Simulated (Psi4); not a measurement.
Single-point calculation of CH2NSn

The run: single-point calculation of CH2NSn, multiplicity 2. Method and program: HF/def2-SVPD, UHF, core potentials def2 (Psi4 1.11).

The geometry comes from this level: PBE0-D4/def2-TZVP.

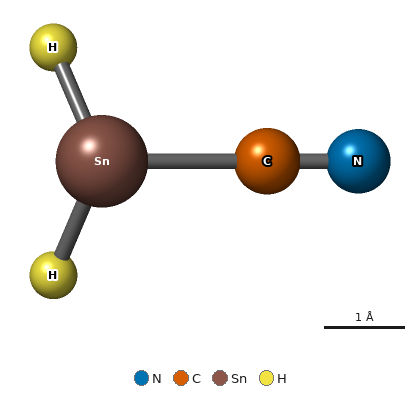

Figure 1. The structure as given in the input (ball-and-stick view, seen on its broad side). Sticks mark near contacts. Bond lengths as drawn: C–N 1.15 Å, C–Sn 2.12 Å and H–Sn 1.71 Å.

The input (ch2nsn.py)
```python
import psi4

psi4.set_memory('1600 MB')
psi4.set_num_threads(1)
psi4.core.set_output_file('ch2nsn.out', False)

m = psi4.geometry("""
0 2
N      0.833800    -1.535700     1.665600
C      0.506000    -0.851500     0.796000
Sn     0.009600     0.331100    -0.886300
H     -1.648500     0.038200    -1.184000
H      0.349000     1.944400    -0.432600
symmetry c1
""")

options = {'basis': 'def2-SVPD', 'reference': 'uhf', 'scf_type': 'df', 'scf_initial_accelerator': 'none'}
psi4.set_options(options)

energy_value = psi4.energy('scf', molecule=m)
print(f'scf energy: {energy_value:.10f} Eh')
```

Run on 1 thread of Intel Xeon @ 2.50GHz (Skylake/Cascade Lake), 16 GiB of memory available, shared host.

Run as:
```bash
python ch2nsn.py
```

The program's output
```
=> Loading Basis Set <=

    Name: DEF2-SVPD
    Role: ORBITAL
    Keyword: BASIS

    !!!  WARNING: ECP capability is in beta. Please check occupations closely.  !!!

         ---------------------------------------------------------
                                   SCF
                              UHF Reference
                        1 Threads,   1525 MiB Core
         ---------------------------------------------------------

  ==> Geometry <==

    Molecular point group: c1
    Full point group: C1

    Geometry (in Angstrom), charge = 0, multiplicity = 2:

       Center              X                  Y                   Z               Mass
    ------------   -----------------  -----------------  -----------------  -----------------
         N            0.714890822491    -1.603136112050     2.172783488986    14.003074004430
         C            0.387090822491    -0.918936112050     1.303183488986    12.000000000000
         SN          -0.109309177509     0.263663887950    -0.379116511014   119.902201630000
         H           -1.767409177509    -0.029236112050    -0.676816511014     1.007825032230
         H            0.230090822491     1.876963887950     0.074583488986     1.007825032230

  Running in c1 symmetry.

  Rotational constants: A =      3.10841  B =      0.09820  C =      0.09661 [cm^-1]
  Rotational constants: A =  93187.79463  B =   2944.07152  C =   2896.33817 [MHz]
  Nuclear repulsion =   94.907877767547262

  Charge       = 0
  Multiplicity = 2
  Electrons    = 37
  Nalpha       = 19
  Nbeta        = 18

  ==> Algorithm <==

  SCF Algorithm Type is DF.
  DIIS enabled.
  MOM disabled.
  Fractional occupation disabled.
  Guess Type is SAD.
  Energy threshold   = 1.00e-06
  Density threshold  = 1.00e-06
  Integral threshold = 1.00e-12

  ==> Primary Basis <==

  Basis Set: DEF2-SVPD
    Blend: DEF2-SVPD
    Number of shells: 36
    Number of basis functions: 88
    Number of Cartesian functions: 95
    Spherical Harmonics?: true
    Max angular momentum: 2

  Core potential: DEF2-SVPD
    Number of shells: 4
    Number of ECP primitives: 18
    Number of ECP core electrons: 28
    Max angular momentum: 3

   => Loading Basis Set <=

    Name: (DEF2-SVPD AUX)
    Role: JKFIT
    Keyword: DF_BASIS_SCF

  ==> Integral Setup <==

  DFHelper Memory: AOs need 0.027 GiB; user supplied 1.118 GiB.
  SCF_SUBTYPE=INCORE selected. In-core MEM_DF algorithm will be used.
  Using in-core AOs.

  ==> MemDFJK: Density-Fitted J/K Matrices <==

    J tasked:                   Yes
    K tasked:                   Yes
    wK tasked:                   No
    Memory [MiB]:              1144
    Algorithm:                 Core
    Schwarz Cutoff:           1E-12
    Mask sparsity (%):       0.2841
    Fitting Condition:        1E-10

   => Auxiliary Basis Set <=

  Basis Set: (DEF2-SVPD AUX)
    Blend: DEF2-UNIVERSAL-JKFIT
    Number of shells: 108
    Number of basis functions: 406
    Number of Cartesian functions: 531
    Spherical Harmonics?: true
    Max angular momentum: 5

  Minimum eigenvalue in the overlap matrix is 3.6604157712E-04.
  Reciprocal condition number of the overlap matrix is 5.9405633454E-05.
    Using symmetric orthogonalization.

  ==> Pre-Iterations <==

  SCF Guess: Superposition of Atomic Densities via on-the-fly atomic UHF (no occupation information).

   -------------------------
    Irrep   Nso     Nmo
   -------------------------
     A         88      88
   -------------------------
    Total      88      88
   -------------------------

  ==> Iterations <==

                           Total Energy        Delta E     RMS |[F,P]|

   @DF-UHF iter SAD:  -304.65804841285149   -3.04658e+02   0.00000e+00
   @DF-UHF iter   1:  -306.64690711952943   -1.98886e+00   3.46277e-03 DIIS
   @DF-UHF iter   2:  -306.70280748083212   -5.59004e-02   1.18619e-03 DIIS
   @DF-UHF iter   3:  -306.70797147925123   -5.16400e-03   2.33815e-04 DIIS
   @DF-UHF iter   4:  -306.70883072470536   -8.59245e-04   8.08926e-05 DIIS
   @DF-UHF iter   5:  -306.70892639062680   -9.56659e-05   4.49117e-05 DIIS
   @DF-UHF iter   6:  -306.70895061237661   -2.42217e-05   3.01452e-05 DIIS
   @DF-UHF iter   7:  -306.70896630164521   -1.56893e-05   2.29992e-05 DIIS
   @DF-UHF iter   8:  -306.70898290306775   -1.66014e-05   2.02731e-05 DIIS
   @DF-UHF iter   9:  -306.70900920058301   -2.62975e-05   1.71757e-05 DIIS
   @DF-UHF iter  10:  -306.70903929048842   -3.00899e-05   1.35462e-05 DIIS
   @DF-UHF iter  11:  -306.70906725183426   -2.79613e-05   8.81177e-06 DIIS
   @DF-UHF iter  12:  -306.70907525897445   -8.00714e-06   6.57554e-06 DIIS
   @DF-UHF iter  13:  -306.70907961452900   -4.35555e-06   4.29221e-06 DIIS
   @DF-UHF iter  14:  -306.70908156269888   -1.94817e-06   2.10921e-06 DIIS
   @DF-UHF iter  15:  -306.70908185339340   -2.90695e-07   9.58857e-07 DIIS
  Energy and wave function converged.

  ==> Post-Iterations <==

   @Spin Contamination Metric:   2.179701696E-02
   @S^2 Expected:                7.500000000E-01
   @S^2 Observed:                7.717970170E-01
   @S   Expected:                5.000000000E-01
   @S   Observed:                5.000000000E-01

    Orbital Energies [Eh]
    ---------------------

    Alpha Occupied:

       1A    -15.581317     2A    -11.257290     3A     -5.912200
       4A     -4.103486     5A     -4.099773     6A     -4.096487
       7A     -1.371779     8A     -1.366768     9A     -1.366558
      10A     -1.361951    11A     -1.361950    12A     -1.206699
      13A     -0.750165    14A     -0.597132    15A     -0.524158
      16A     -0.504463    17A     -0.489599    18A     -0.467635
      19A     -0.354915

    Alpha Virtual:

      20A      0.052107    21A      0.068462    22A      0.082410
      23A      0.103865    24A      0.126351    25A      0.129445
      26A      0.168162    27A      0.178559    28A      0.197518
      29A      0.207427    30A      0.210630    31A      0.217671
      32A      0.248954    33A      0.290361    34A      0.324567
      35A      0.333295    36A      0.339301    37A      0.347484
      38A      0.372551    39A      0.390591    40A      0.395986
      41A      0.415712    42A      0.446713    43A      0.475502
      44A      0.483111    45A      0.528929    46A      0.555801
      47A      0.562989    48A      0.623171    49A      0.624491
      50A      0.657330    51A      0.704420    52A      0.736529
      53A      0.736615    54A      0.759241    55A      0.786774
      56A      0.843930    57A      0.844071    58A      0.917270
      59A      0.953366    60A      1.005942    61A      1.092825
      62A      1.097643    63A      1.178276    64A      1.350644
      65A      1.422067    66A      1.496174    67A      1.519970
      68A      1.774034    69A      1.874163    70A      1.927565
      71A      1.967452    72A      1.976204    73A      2.060056
      74A      2.079576    75A      2.082089    76A      2.104436
      77A      2.105250    78A      2.247780    79A      2.775838
      80A      2.777140    81A      2.945284    82A      3.249590
      83A      3.253281    84A      3.875648    85A     15.420861
      86A     16.184231    87A     16.556800    88A     52.813068

    Beta Occupied:

       1A    -15.574194     2A    -11.261660     3A     -5.906697
       4A     -4.098879     5A     -4.096057     6A     -4.093285
       7A     -1.368448     8A     -1.363382     9A     -1.360430
      10A     -1.357865    11A     -1.357271    12A     -1.194490
      13A     -0.721719    14A     -0.580666    15A     -0.513325
      16A     -0.492236    17A     -0.469727    18A     -0.453121

    Beta Virtual:

      19A     -0.016140    20A      0.057863    21A      0.082640
      22A      0.105386    23A      0.117983    24A      0.138530
      25A      0.142540    26A      0.173505    27A      0.181346
      28A      0.207090    29A      0.209595    30A      0.219824
      31A      0.225551    32A      0.262337    33A      0.302268
      34A      0.328133    35A      0.338128    36A      0.350093
      37A      0.353791    38A      0.380481    39A      0.396732
      40A      0.400844    41A      0.428272    42A      0.469387
      43A      0.483974    44A      0.490201    45A      0.539316
      46A      0.564065    47A      0.565586    48A      0.641014
      49A      0.649024    50A      0.666530    51A      0.709317
      52A      0.745218    53A      0.748565    54A      0.773410
      55A      0.796184    56A      0.846744    57A      0.854848
      58A      0.911898    59A      0.949145    60A      1.010933
      61A      1.103485    62A      1.110199    63A      1.179046
      64A      1.353085    65A      1.424319    66A      1.514916
      67A      1.530260    68A      1.778428    69A      1.881942
      70A      1.935017    71A      1.974983    72A      1.982526
      73A      2.061375    74A      2.068173    75A      2.076294
      76A      2.104517    77A      2.105858    78A      2.255199
      79A      2.793538    80A      2.794732    81A      2.946338
      82A      3.257099    83A      3.257406    84A      3.880205
      85A     15.435540    86A     16.187092    87A     16.560048
      88A     52.815134

    Final Occupation by Irrep:
              A
    DOCC [    18 ]
    SOCC [     1 ]
    NA   [    19 ]
    NB   [    18 ]

  @DF-UHF Final Energy:  -306.70908185339340

   => Energetics <=

    Nuclear Repulsion Energy =             94.9078777675472622
    One-Electron Energy =                -690.1961837820077790
    Two-Electron Energy =                 288.5792241610671454
    Total Energy =                       -306.7090818533933998

  UHF NO Occupations:
  HONO-2 :   17  A 1.9981020
  HONO-1 :   18  A 1.9929643
  HONO-0 :   19  A 1.0000000
  LUNO+0 :   20  A 0.0070357
  LUNO+1 :   21  A 0.0018980
  LUNO+2 :   22  A 0.0010786
  LUNO+3 :   23  A 0.0004269

Computation Completed

Properties will be evaluated at   0.000000,   0.000000,   0.000000 [a0]

Properties computed using the SCF density matrix

 Multipole Moments:

 ------------------------------------------------------------------------------------
     Multipole            Electronic (a.u.)      Nuclear  (a.u.)        Total (a.u.)
 ------------------------------------------------------------------------------------

 L = 1.  Multiply by 2.5417464519 to convert [e a0] to [Debye]
 Dipole X            :         -6.7796573            6.3960812           -0.3835761
 Dipole Y            :         18.1449912          -17.1723876            0.9726037
 Dipole Z            :        -28.0705278           26.6182836           -1.4522442
 Magnitude           :                                                    1.7894417

 ------------------------------------------------------------------------------------

	total time  =          1 seconds =       0.02 minutes
```

Standard output
```
scf energy: -306.7090818534 Eh
```

Key numbers

- outcome: converged
- total energy: −306.709082 hartree
- basis functions: 88
- ⟨S²⟩: 0.772
- dipole moment: 4.55 D
- wall time: 3 s
- peak memory: 0.19 GiB
